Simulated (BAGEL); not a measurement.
# GeH2Cl2 (dichlorogermane) at 4 levels

Aim: a comparison of 4 runs (B3LYP/6-31G*, B3LYP/def2-SVPD, PBE0/def2-SVPD, RI-MP2/def2-SVPD) of GeH2Cl2 (dichlorogermane). 

The calculation is run with BAGEL 1.2.2.

2 further runs of the same task are left out: 2 set aside as unsound or not needed.

### 1 The system as given

GeH2Cl2 has 5 atoms, charge 0, and is taken as a singlet. As SMILES, `[Cl][GeH2][Cl]`. The shape is that of a PBE0-D4/def2-TZVP optimisation.

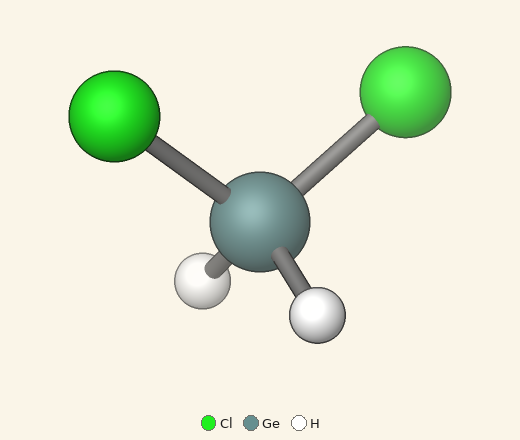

The structure, seen from a chosen angle (chlorine green, germanium teal, hydrogen white).

### 2 A single-point energy at B3LYP/6-31G(d) (density fitting with qzvpp-jkfit, spherical functions) (run 1)

Contents of dft.json:

```json
{ "bagel" : [

{
  "title" : "molecule",
  "basis" : "6-31gs.json",
  "df_basis" : "qzvpp-jkfit",
  "angstrom" : "true",
  "geometry" : [
    { "atom" : "Cl", "xyz" : [      -1.771500,      -0.157700,       0.977200 ] },
    { "atom" : "Ge", "xyz" : [       0.027400,       0.080300,      -0.156400 ] },
    { "atom" : "Cl", "xyz" : [       1.579400,      -1.030200,       0.811000 ] },
    { "atom" : "H", "xyz" : [      -0.198900,      -0.525000,      -1.541400 ] },
    { "atom" : "H", "xyz" : [       0.413600,       1.558900,      -0.131900 ] }
  ]
},

{ "title" : "ks", "xc_func" : "b3lyp" },

{ "title" : "print", "file" : "orbitals.molden", "orbitals" : "true" }

]}
```

The basis set 6-31G* is read from a file made from the Basis Set Exchange's data (not shown).

The run is started by

```
$ BAGEL_NUM_THREADS=1 BAGEL dft.json > dft.out
```

The program printed:

```text
* using 1 threads per process

  ===============================================================
  ===============================================================

  *** Geometry ***

  { "atom" : "Cl", "xyz" : [     -3.347650,     -0.298010,      1.846640 ] },
  { "atom" : "Ge", "xyz" : [      0.051778,      0.151745,     -0.295553 ] },
  { "atom" : "Cl", "xyz" : [      2.984633,     -1.946796,      1.532568 ] },
  { "atom" : "H", "xyz" : [     -0.375867,     -0.992106,     -2.912824 ] },
  { "atom" : "H", "xyz" : [      0.781591,      2.945894,     -0.249255 ] },

  Number of auxiliary basis functions:      558

  Since a DF basis is specified, we compute 2- and 3-index integrals:
    o Being stored without compression. Storage requirement is 0.023 GB

  Number of basis functions:       72
  Number of electrons      :       68

    * METHOD: MOLECULE                             0.23

  *** Kohn-Sham DFT ***

    * Removing 8117 points whose weight is below 1.00e-10
    * Grid points: 66413

  === Nuclear Repulsion ===
   347.6002204613

       - DIIS with orbital gradients will be used.

  === KS iteration (b3lyp / 6-31gs.json) ===
      0      -2913.82577788          0.14166412           0.26
      1      -2703.38590581          0.22125487           0.24
      2      -2855.45477641          0.33734981           0.27
      3      -2911.86099004          0.15520517           0.24
      4      -2995.47850834          0.08572996           0.25
      5      -2997.88918970          0.02554410           0.24
      6      -2998.27837570          0.02147120           0.24
      7      -2998.37429290          0.00908607           0.25
      8      -2998.42697894          0.00052247           0.25
      9      -2998.42715781          0.00024354           0.24
     10      -2998.42719419          0.00003284           0.24
     11      -2998.42719506          0.00000886           0.26
     12      -2998.42719510          0.00000288           0.27
     13      -2998.42719510          0.00000071           0.26
     14      -2998.42719510          0.00000011           0.24
     15      -2998.42719510          0.00000006           0.25
     16      -2998.42719510          0.00000001           0.25
     17      -2998.42719510          0.00000000           0.24
    * SCF iteration converged.

    * Permanent dipole moment:
           (   -0.085217,    -0.465517,     0.725336) a.u.

    * METHOD: KS                                   4.75

    * METHOD: PRINT                                0.01

  ===============================================================
```

It took 5.4 s on 1 thread of Intel Xeon 6975P-C (Granite Rapids), shared host; peak memory 0.3 GiB.

### 3 The energy at B3LYP/def2-SVPD (density fitting with qzvpp-jkfit) (run 2)

Contents of calc.json:

```json
{ "bagel" : [

{
  "title" : "molecule",
  "basis" : "def2-svpd.json",
  "df_basis" : "qzvpp-jkfit",
  "angstrom" : true,
  "geometry" : [
    { "atom" : "Cl", "xyz" : [   -1.771500,   -0.157700,    0.977200 ] },
    { "atom" : "Ge", "xyz" : [    0.027400,    0.080300,   -0.156400 ] },
    { "atom" : "Cl", "xyz" : [    1.579400,   -1.030200,    0.811000 ] },
    { "atom" : "H", "xyz" : [   -0.198900,   -0.525000,   -1.541400 ] },
    { "atom" : "H", "xyz" : [    0.413600,    1.558900,   -0.131900 ] }
  ]
},
{
  "title" : "ks",
  "xc_func" : "b3lyp"
},
{
  "title" : "print",
  "file" : "orbitals.molden",
  "orbitals" : true
}

]}
```

The basis set def2-SVPD is read from a file made from the Basis Set Exchange's data (not shown).

The run is started by

```
$ BAGEL_NUM_THREADS=1 BAGEL calc.json > calc.out
```

The program printed:

```text
* using 1 threads per process

  ===============================================================
  ===============================================================

  *** Geometry ***

  { "atom" : "Cl", "xyz" : [     -3.347650,     -0.298010,      1.846640 ] },
  { "atom" : "Ge", "xyz" : [      0.051778,      0.151745,     -0.295553 ] },
  { "atom" : "Cl", "xyz" : [      2.984633,     -1.946796,      1.532568 ] },
  { "atom" : "H", "xyz" : [     -0.375867,     -0.992106,     -2.912824 ] },
  { "atom" : "H", "xyz" : [      0.781591,      2.945894,     -0.249255 ] },

  Number of auxiliary basis functions:      558

  Since a DF basis is specified, we compute 2- and 3-index integrals:
    o Being stored without compression. Storage requirement is 0.052 GB

  Number of basis functions:      108
  Number of electrons      :       68

    * METHOD: MOLECULE                             0.24

  *** Kohn-Sham DFT ***

    * Removing 8117 points whose weight is below 1.00e-10
    * Grid points: 66413

  === Nuclear Repulsion ===
   347.6002204613

       - DIIS with orbital gradients will be used.

  === KS iteration (b3lyp / def2-svpd.json) ===
      0      -2917.91877517          0.10795621           0.41
      1      -2702.88776225          0.16684133           0.41
      2      -2882.16865029          0.11850835           0.36
      3      -2986.96217216          0.09698750           0.35
      4      -2995.60549005          0.06154141           0.40
      5      -2995.15095872          0.06182709           0.36
      6      -2996.94321435          0.04242216           0.35
      7      -2970.58500620          0.27695117           0.36
      8      -2997.85982278          0.02692894           0.35
      9      -2998.21166047          0.00388016           0.35
     10      -2998.21856279          0.00154787           0.35
     11      -2998.22006884          0.00044330           0.36
     12      -2998.22019976          0.00016667           0.37
     13      -2998.22022921          0.00002650           0.36
     14      -2998.22022981          0.00000560           0.36
     15      -2998.22022983          0.00000365           0.36
     16      -2998.22022984          0.00000050           0.37
     17      -2998.22022984          0.00000044           0.37
     18      -2998.22022984          0.00000010           0.40
     19      -2998.22022984          0.00000004           0.36
     20      -2998.22022984          0.00000001           0.39
     21      -2998.22022984          0.00000000           0.35
    * SCF iteration converged.

    * Permanent dipole moment:
           (   -0.077615,    -0.423916,     0.660640) a.u.

    * METHOD: KS                                   8.38

    * METHOD: PRINT                                0.01

  ===============================================================
```

Run time: 9 s. Hardware: 1 thread of Intel Xeon 6975P-C (Granite Rapids), shared host; peak memory 0.4 GiB.

Run 3 isn't shown in full; the table further down has it.

### 4 The energy at RI-MP2/def2-SVPD (density fitting with qzvpp-jkfit) (run 4)

Contents of job.json:

```json
{ "bagel" : [

{
  "title" : "molecule",
  "basis" : "def2-svpd.json",
  "df_basis" : "qzvpp-jkfit",
  "angstrom" : "true",
  "geometry" : [
    { "atom" : "Cl", "xyz" : [   -1.771500,   -0.157700,    0.977200 ] },
    { "atom" : "Ge", "xyz" : [    0.027400,    0.080300,   -0.156400 ] },
    { "atom" : "Cl", "xyz" : [    1.579400,   -1.030200,    0.811000 ] },
    { "atom" : "H", "xyz" : [   -0.198900,   -0.525000,   -1.541400 ] },
    { "atom" : "H", "xyz" : [    0.413600,    1.558900,   -0.131900 ] }
  ]
},
{ "title" : "hf" },
{ "title" : "mp2", "ncore" : 19 }

]}
```

The basis set def2-SVPD is read from a file made from the Basis Set Exchange's data (not shown).

The run is started by

```
$ BAGEL_NUM_THREADS=1 BAGEL job.json > job.out
```

The program printed:

```text
* using 1 threads per process

  ===============================================================
  ===============================================================

  *** Geometry ***

  { "atom" : "Cl", "xyz" : [     -3.347650,     -0.298010,      1.846640 ] },
  { "atom" : "Ge", "xyz" : [      0.051778,      0.151745,     -0.295553 ] },
  { "atom" : "Cl", "xyz" : [      2.984633,     -1.946796,      1.532568 ] },
  { "atom" : "H", "xyz" : [     -0.375867,     -0.992106,     -2.912824 ] },
  { "atom" : "H", "xyz" : [      0.781591,      2.945894,     -0.249255 ] },

  Number of auxiliary basis functions:      558

  Since a DF basis is specified, we compute 2- and 3-index integrals:
    o Being stored without compression. Storage requirement is 0.052 GB

  Number of basis functions:      108
  Number of electrons      :       68

    * METHOD: MOLECULE                             0.24

  *** RHF ***

  === Nuclear Repulsion ===
   347.6002204613

      * DIIS with orbital gradients will be used.

  === RHF iteration (def2-svpd.json) ===
      0      -2994.96901252          0.01053021           0.13
      1      -2995.05325309          0.00568149           0.12
      2      -2995.07613988          0.00095142           0.13
      3      -2995.07701189          0.00029387           0.12
      4      -2995.07709430          0.00006172           0.12
      5      -2995.07710028          0.00002000           0.12
      6      -2995.07710099          0.00000608           0.12
      7      -2995.07710105          0.00000153           0.12
      8      -2995.07710105          0.00000059           0.12
      9      -2995.07710105          0.00000016           0.12
     10      -2995.07710105          0.00000005           0.12
     11      -2995.07710105          0.00000002           0.12
     12      -2995.07710105          0.00000000           0.15
    * SCF iteration converged.

    * Permanent dipole moment:
           (   -0.085663,    -0.467946,     0.729120) a.u.

    * METHOD: HF                                   1.84

  *** RHF ***

  === Nuclear Repulsion ===
   347.6002204613

      * DIIS with orbital gradients will be used.

  === RHF iteration (def2-svpd.json) ===
      0      -2995.07710105          0.00000000           0.12
    * SCF iteration converged.

    * Permanent dipole moment:
           (   -0.085663,    -0.467946,     0.729120) a.u.

  === DF-MP2 calculation ===

    * freezing 19 orbitals
    * 3-index integral transformation done
    * assembly done

      MP2 correlation energy:   -0.5225319209      0.05

      MP2 total energy:       -2995.5996329703

    * METHOD: MP2                                  0.30

  ===============================================================
```

Wall time 2.7 s (1 thread of Intel Xeon 6975P-C (Granite Rapids), shared host); peak memory 0.19 GiB.

### 5 Overview of the runs

```
run                                                                 level  frozen core orbitals   energy (Eh)  dipole moment (D)  HOMO energy (eV)  LUMO energy (eV)  wall time
  1  B3LYP/6-31G* (density fitting with qzvpp-jkfit, spherical functions)                     –  -2998.427195               2.20             -8.69             -0.93      5.4 s
  2                    B3LYP/def2-SVPD (density fitting with qzvpp-jkfit)                     –  -2998.220230               2.00             -8.84             -1.27        9 s
  3                     PBE0/def2-SVPD (density fitting with qzvpp-jkfit)                     –  -2997.582372               2.04             -9.10             -0.97      9.9 s
  4                   RI-MP2/def2-SVPD (density fitting with qzvpp-jkfit)                    19  -2995.599633                  –                 –                 –      2.7 s
```

### 6 What came out

```
                                           quantity           value
                                run 4: total energy  -2995.59963 Eh
run 4: correlation energy (19 core orbitals frozen)      -522.5 mEh
```

**Reading.** Over runs 1, 2, 3 the dipole moment (its size) runs from 2.00 D (B3LYP/def2-SVPD) to 2.20 D (B3LYP/6-31G*). Over runs 1, 2, 3 the HOMO–LUMO gap runs from 7.57 eV (B3LYP/def2-SVPD) to 8.13 eV (PBE0/def2-SVPD). Totals of different functionals can't be ranked against each other. All runs together took 27 s, the longest 9.9 s.
